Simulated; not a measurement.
Run report: C₄H₇CuN₂Se (charge +1), single-point calculation

C₄H₇CuN₂Se (Cu(IH)(SeMe)), charge +1, multiplicity 2, set up with UKS B2GP-PLYP/def2-mTZVPP.

The geometry comes from this level: PBE0-D4/def2-SVP.

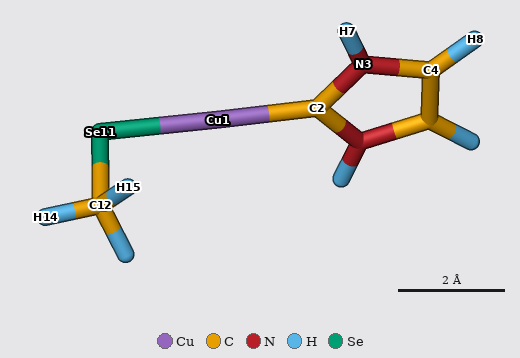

**Figure 1.** The structure as given in the input (stick view, seen at a tilt; atoms are numbered from 1 in the order of the input). Sticks mark near contacts.

## Input
```yaml
crystal:
  periodic: [false, false, false]
  atoms:
    - {symbol: Cu, position_ang: [0.208586, -0.527267, -1.153177]}
    - {symbol: C, position_ang: [0.212908, -0.551756, 0.754820]}
    - {symbol: N, position_ang: [1.188522, -0.155451, 1.603006]}
    - {symbol: C, position_ang: [0.840465, -0.306824, 2.926809]}
    - {symbol: C, position_ang: [-0.416254, -0.824098, 2.923079]}
    - {symbol: N, position_ang: [-0.763314, -0.958752, 1.597208]}
    - {symbol: H, position_ang: [2.072561, 0.208701, 1.271760]}
    - {symbol: H, position_ang: [1.497295, -0.041781, 3.750036]}
    - {symbol: H, position_ang: [-1.073488, -1.099973, 3.742416]}
    - {symbol: H, position_ang: [-1.646006, -1.321342, 1.260686]}
    - {symbol: Se, position_ang: [0.219307, -0.538014, -3.422488]}
    - {symbol: C, position_ang: [-0.484048, 1.269226, -3.750460]}
    - {symbol: H, position_ang: [-1.494584, 1.390178, -3.336711]}
    - {symbol: H, position_ang: [-0.535717, 1.415859, -4.838691]}
    - {symbol: H, position_ang: [0.173765, 2.041284, -3.328292]}
basis:
  gaussian: {orbitals: def2-mTZVPP, point_charges: [{charge: 1.00, position_ang: [4.739, 0.957, 0.416]}]}
total_charge: 1
magnetization: {spin_polarized: true, initial_magnetization: 1}
hamiltonian: {xc: {name: B2GP-PLYP}}
kpoints: {mp_grid: {grid: [2, 2, 2]}}
output: {forces: true}
```

Command:
```bash
dft run in.yaml --threads 4 --pin off --events-out ev --progress --plain --max-ram 4787MiB
```

## Log
```
Error: invalid value for `basis.gaussian`: such a run doesn't read kpoints; remove what it names
```

## Outcome

```csv
quantity,value
outcome,refused by the program
hardware,"4 threads of Arm Neoverse V1, 23 GiB of memory available, shared host"
```

## Diagnosis

The input was spoiled on purpose: key. The program refused the input: “invalid value for `basis.gaussian`: such a run doesn't read kpoints; remove what it names”

Cost: the run behind this (15 atoms in its input) lasted 0.05 s of wall time on 4 threads of Arm Neoverse V1. The machine was shared with other jobs. The program was a development build.
